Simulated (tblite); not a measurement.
Run report: C₂H₁₁AsO₂Si₃, geometry relaxation (part 1 of 2)

- system: C₂H₁₁AsO₂Si₃, SMILES O=CO[SiH2][As]([SiH3])C[SiH3]
- method: GFN2-xTB geometry optimisation, gas phase (tblite 0.8.0)

It belongs to a series of runs on one base structure; here: constitutional isomer.

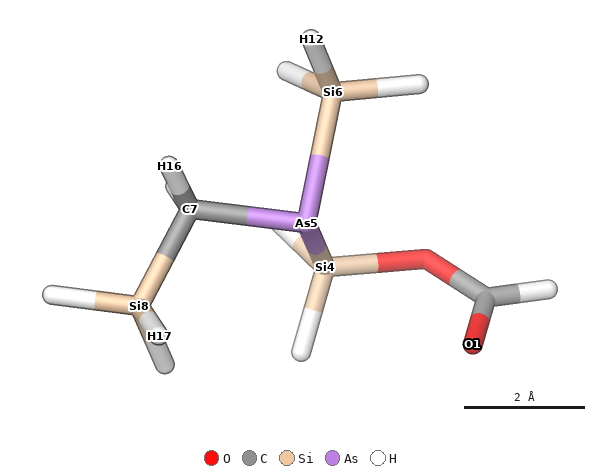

Fig. 1: The structure as given in the input (stick view, seen at a tilt; atoms are numbered from 1 in the order of the input). Bond lengths as drawn: As–C 1.98 Å, As–Si 2.33 to 2.34 Å, C–H 1.09 to 1.12 Å, C–O 1.27 to 1.38 Å, C–Si 1.87 Å, H–Si 1.46 to 1.48 Å and O–Si 1.75 Å.

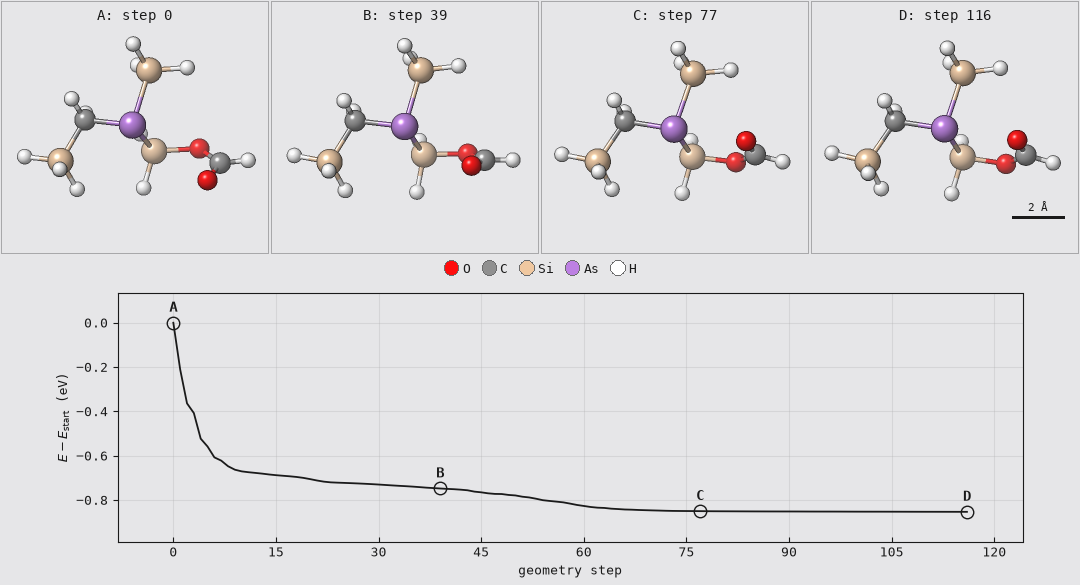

Fig. 2: Frames of the relaxation (ball-and-stick view, seen at a tilt) above the curves, on which the letters mark them (steps are counted from 0).

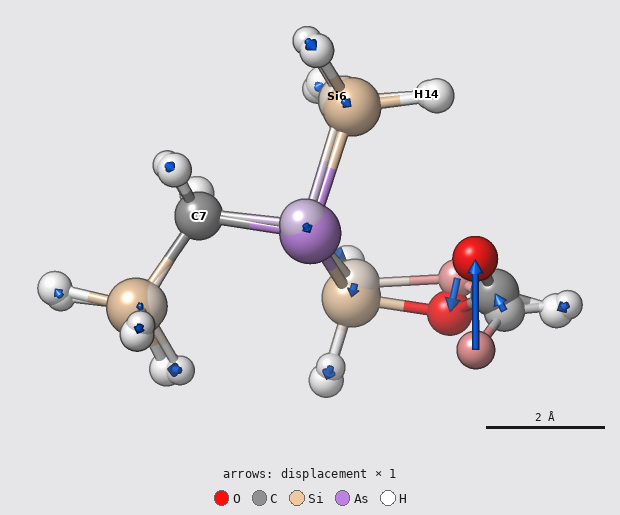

Fig. 3: Start (faint) and end (solid) with the displacements as blue arrows, at true length (ball-and-stick view, seen at a tilt). The two geometries are laid on each other by the best rigid fit. Over 116 geometry steps the energy falls by 0.853 eV. Largest force component: 3.9 eV/Å at the start, 0.008 eV/Å at the end. The atom that moves furthest after the best rigid fit is O1 (1.55 Å). Largest moves by element: O 1.55 Å, H 0.55 Å, C 0.35 Å, Si 0.25 Å, As 0.18 Å. Among the contacts that change: C2–O3 1.376 → 1.290 Å, O1–C2 1.269 → 1.202 Å, O3–Si4 1.750 → 1.696 Å, Si4–As5 2.337 → 2.295 Å. Among the angles that change: As5–Si4–H11 110.0° → 122.8°, O3–Si4–H11 110.1° → 97.5°, O3–Si4–H10 109.2° → 98.4°. (Atoms are counted from 1 in the order of the input.)

These pictures come from the run below.

**Input file**
```
{"job": {"kind": "relax", "xc": "GFN2-xTB", "basis": "xTB"}, "charge": 0, "multiplicity": 1}
O      3.359500    -0.680400     1.049500
C      3.590700    -0.009700    -0.002800
O      2.646800     0.139300    -0.993200
Si     1.031400    -0.528400    -0.907300
As    -0.083300     0.357700     0.945400
Si    -0.184600     2.463300    -0.041200
C     -1.878500    -0.138600     0.285100
Si    -2.241300    -1.907700     0.759900
H      4.573200     0.438800    -0.114400
H      1.118500    -1.997300    -0.750100
H      0.292400    -0.215700    -2.131400
H     -1.094300     3.315600     0.738300
H     -0.679800     2.349100    -1.408300
H      1.170500     3.055100    -0.052900
H     -1.955000    -0.016900    -0.810200
H     -2.636100     0.515200     0.782700
H     -2.155100    -2.059300     2.218600
H     -3.606100    -2.266000     0.310600
H     -1.278700    -2.804900     0.114000
```

The first line tells a small driver script what to run in tblite; the rest is the geometry in Å.

Launched with:
```bash
OMP_NUM_THREADS=1 python <driver script> task.json out
```

**Output**
```
step      E/eV     max force
  0    -697.02145    4.814
  1    -697.23210    4.930
  2    -697.38518    1.035
  3    -697.42898    0.802
  4    -697.54441    0.742
  5    -697.57976    0.655
  6    -697.62879    0.440
  7    -697.64347    0.346
  8    -697.66878    0.457
  9    -697.68444    0.353
 10    -697.69198    0.237
 11    -697.69582    0.171
 12    -697.69889    0.187
 13    -697.70215    0.205
 14    -697.70593    0.190
 15    -697.70910    0.144
 16    -697.71166    0.166
 17    -697.71413    0.170
 18    -697.71711    0.140
 19    -697.72125    0.170
 20    -697.72691    0.187
 21    -697.73312    0.247
 22    -697.73831    0.209
 23    -697.74148    0.122
 24    -697.74287    0.088
 25    -697.74396    0.096
 26    -697.74514    0.111
 27    -697.74645    0.099
 28    -697.74790    0.133
 29    -697.74951    0.129
 30    -697.75130    0.153
 31    -697.75331    0.150
 32    -697.75529    0.124
 33    -697.75713    0.150
 34    -697.75880    0.197
 35    -697.76073    0.141
 36    -697.76300    0.121
 37    -697.76543    0.115
 38    -697.76730    0.115
 39    -697.76918    0.097
 40    -697.77092    0.104
 41    -697.77234    0.280
 42    -697.77447    0.132
 43    -697.77721    0.155
 44    -697.78328    0.214
 45    -697.78648    0.229
 46    -697.79094    0.279
 47    -697.79362    0.122
 48    -697.79416    0.658
 49    -697.79826    0.175
 50    -697.80048    0.152
 51    -697.80618    0.207
 52    -697.80948    0.350
 53    -697.81519    0.416
 54    -697.82191    0.209
 55    -697.82537    0.413
 56    -697.82845    0.320
 57    -697.83176    0.175
 58    -697.83739    0.367
 59    -697.84346    0.362
 60    -697.84798    0.234
 61    -697.85263    0.182
 62    -697.85570    0.172
 63    -697.85691    0.399
 64    -697.86021    0.151
 65    -697.86197    0.115
 66    -697.86393    0.061
 67    -697.86477    0.081
 68    -697.86613    0.114
 69    -697.86707    0.105
 70    -697.86796    0.070
 71    -697.86877    0.070
 72    -697.86968    0.063
 73    -697.87031    0.054
 74    -697.87065    0.040
 75    -697.87086    0.034
 76    -697.87108    0.036
 77    -697.87135    0.044
 78    -697.87163    0.045
 79    -697.87185    0.030
 80    -697.87199    0.024
 81    -697.87211    0.025
 82    -697.87224    0.026
 83    -697.87237    0.029
 84    -697.87249    0.027
 85    -697.87260    0.021
 86    -697.87270    0.023
 87    -697.87279    0.020
 88    -697.87284    0.021
 89    -697.87288    0.031
 90    -697.87291    0.038
 91    -697.87298    0.043
 92    -697.87309    0.040
 93    -697.87321    0.030
 94    -697.87328    0.017
 95    -697.87331    0.013
 96    -697.87334    0.015
 97    -697.87339    0.024
 98    -697.87349    0.031
 99    -697.87361    0.028
100    -697.87370    0.019
101    -697.87375    0.015
102    -697.87377    0.013
103    -697.87379    0.016
104    -697.87383    0.018
105    -697.87389    0.028
106    -697.87396    0.032
107    -697.87404    0.029
108    -697.87413    0.035
109    -697.87420    0.023
110    -697.87424    0.015
111    -697.87427    0.012
112    -697.87431    0.012
113    -697.87435    0.022
114    -697.87441    0.021
115    -697.87445    0.014
116    -697.87447    0.009
```

**Trajectory as extended XYZ (Å, eV, eV/Å), 12 of the 117 frames kept, from step=0 to step=116**
```
19
Properties=species:S:1:pos:R:3:forces:R:3 step=0 energy=-697.02145
O     3.3595   -0.6804    1.0495    0.5450   2.4590  -3.8530
C     3.5907   -0.0097   -0.0028   -3.2100  -2.7080   2.3540
O     2.6468    0.1393   -0.9932    1.3300  -0.4870   1.7100
Si    1.0314   -0.5284   -0.9073    0.5580   0.0160   1.1280
As   -0.0833    0.3577    0.9454    0.5120   0.1040  -0.2180
Si   -0.1846    2.4633   -0.0412    0.4000  -0.0130   0.4290
C    -1.8785   -0.1386    0.2851   -0.5140   0.5690  -0.0710
Si   -2.2413   -1.9077    0.7599   -0.4240  -0.7480   0.1370
H     4.5732    0.4388   -0.1144   -0.1750   0.3020  -0.6310
H     1.1185   -1.9973   -0.7501    0.2630   0.2190  -0.2460
H     0.2924   -0.2157   -2.1314    0.4870   0.0800  -0.3140
H    -1.0943    3.3156    0.7383   -0.0030   0.0980  -0.0830
H    -0.6798    2.3491   -1.4083   -0.1150   0.1570  -0.2470
H     1.1705    3.0551   -0.0529   -0.2280   0.0790  -0.0590
H    -1.9550   -0.0169   -0.8102   -0.0770   0.1360   0.4330
H    -2.6361    0.5152    0.7827    0.4790  -0.2950  -0.4750
H    -2.1551   -2.0593    2.2186   -0.0120   0.0320  -0.0120
H    -3.6061   -2.2660    0.3106    0.1560   0.0340   0.0570
H    -1.2787   -2.8049    0.1140    0.0270  -0.0340  -0.0380
19
Properties=species:S:1:pos:R:3:forces:R:3 step=11 energy=-697.69582
O     3.2528   -0.6412    1.0147   -0.1390   0.0160   0.0810
C     3.4480   -0.0595   -0.0144   -0.0260  -0.0060  -0.0040
O     2.5841    0.0813   -0.9690    0.0140   0.0800  -0.0050
Si    1.0351   -0.5711   -0.7903    0.0750  -0.0370  -0.1320
As   -0.0668    0.3747    0.9868    0.1040  -0.0140  -0.1350
Si   -0.1532    2.4827   -0.0224   -0.0160   0.0030  -0.0070
C    -1.8709   -0.1505    0.3098   -0.0280  -0.0330   0.0530
Si   -2.2655   -1.9496    0.7652    0.0030  -0.0390   0.0250
H     4.4084    0.4290   -0.2503    0.0670   0.0150  -0.0380
H     1.2457   -2.0221   -0.7979   -0.0160  -0.0270   0.0480
H     0.5948   -0.1883   -2.1433    0.0120  -0.0480   0.0050
H    -1.0821    3.3502    0.7212    0.0250   0.0210   0.0210
H    -0.6789    2.4201   -1.4003    0.0230   0.0230   0.0290
H     1.1592    3.1350   -0.0707    0.0050   0.0460   0.0110
H    -1.9357   -0.0037   -0.7715    0.0080   0.0260   0.0570
H    -2.6020    0.5135    0.7753   -0.0590  -0.0060  -0.0140
H    -2.1726   -2.0722    2.2263   -0.0220  -0.0280  -0.0080
H    -3.6216   -2.2894    0.3156    0.0080   0.0060   0.0030
H    -1.2886   -2.8295    0.1078   -0.0380   0.0030   0.0110
19
Properties=species:S:1:pos:R:3:forces:R:3 step=21 energy=-697.73312
O     3.1060   -0.5373    1.0379   -0.1110   0.0860   0.0080
C     3.3987   -0.0257   -0.0073    0.0440  -0.1370  -0.0100
O     2.6061    0.1020   -1.0234    0.0430  -0.0420   0.0560
Si    1.0669   -0.5859   -0.8716   -0.2060  -0.0420  -0.1290
As   -0.0163    0.3621    0.9223   -0.0090   0.0360  -0.0960
Si   -0.1310    2.5064   -0.0205   -0.0320   0.0140  -0.0340
C    -1.8595   -0.1641    0.3399   -0.0680  -0.0400  -0.0120
Si   -2.2757   -1.9661    0.7891    0.0220  -0.0230  -0.0120
H     4.4075    0.3664   -0.2101    0.0720   0.1090  -0.0260
H     1.2911   -2.0379   -0.7659    0.0240   0.1020  -0.0400
H     0.6523   -0.2811   -2.2616    0.0720  -0.0630   0.1850
H    -1.0432    3.3627    0.7603    0.0000  -0.0500   0.0010
H    -0.6636    2.4845   -1.4003    0.0280   0.0220   0.0770
H     1.1599    3.2077   -0.0556    0.0080  -0.0480  -0.0010
H    -1.9607   -0.0071   -0.7369    0.0090  -0.0340   0.0010
H    -2.5894    0.4965    0.8158    0.0750   0.0120   0.0620
H    -2.2060   -2.1320    2.2522    0.0010   0.0210  -0.1180
H    -3.6345   -2.2863    0.3184    0.0640   0.0420   0.0400
H    -1.3186   -2.8555    0.1095   -0.0360   0.0340   0.0490
19
Properties=species:S:1:pos:R:3:forces:R:3 step=32 energy=-697.75529
O     3.0091   -0.3949    1.0837    0.0200   0.0770  -0.0470
C     3.3702   -0.0075    0.0059    0.0140  -0.0080   0.0310
O     2.6349    0.0262   -1.0588    0.0340  -0.0130   0.0390
Si    1.0695   -0.6143   -0.9244   -0.0930  -0.0150   0.0040
As    0.0064    0.3607    0.8648   -0.0760  -0.0900  -0.0390
Si   -0.1298    2.5192   -0.0214    0.0390  -0.0080  -0.0040
C    -1.8595   -0.1669    0.3451    0.0640   0.0200  -0.0070
Si   -2.2660   -1.9701    0.7815   -0.0200   0.0490   0.0250
H     4.3940    0.3633   -0.1808    0.0010   0.0180   0.0000
H     1.3175   -2.0560   -0.7867   -0.0350  -0.0040  -0.0220
H     0.6849   -0.3423   -2.3177    0.0240  -0.0090   0.0230
H    -1.0481    3.3281    0.8050    0.0690  -0.0260  -0.0360
H    -0.6611    2.5588   -1.3968   -0.0050   0.0160   0.0170
H     1.1862    3.1802   -0.0437   -0.0770  -0.0050   0.0180
H    -2.0130   -0.0087   -0.7259    0.0110   0.0700   0.0440
H    -2.5480    0.4971    0.8768    0.0180  -0.0480  -0.0540
H    -2.2026   -2.1391    2.2346    0.0240  -0.0060   0.0680
H    -3.6353   -2.2491    0.3313   -0.0040  -0.0300  -0.0280
H    -1.3189   -2.8757    0.1201   -0.0070   0.0110  -0.0310
```

Time and hardware: the GFN2-xTB geometry optimisation behind this (19 atoms in its input) took 2.2 s of wall time on one thread of Arm Neoverse N1, with a peak memory of 0.18 GiB. The host was shared, so the time is rough.
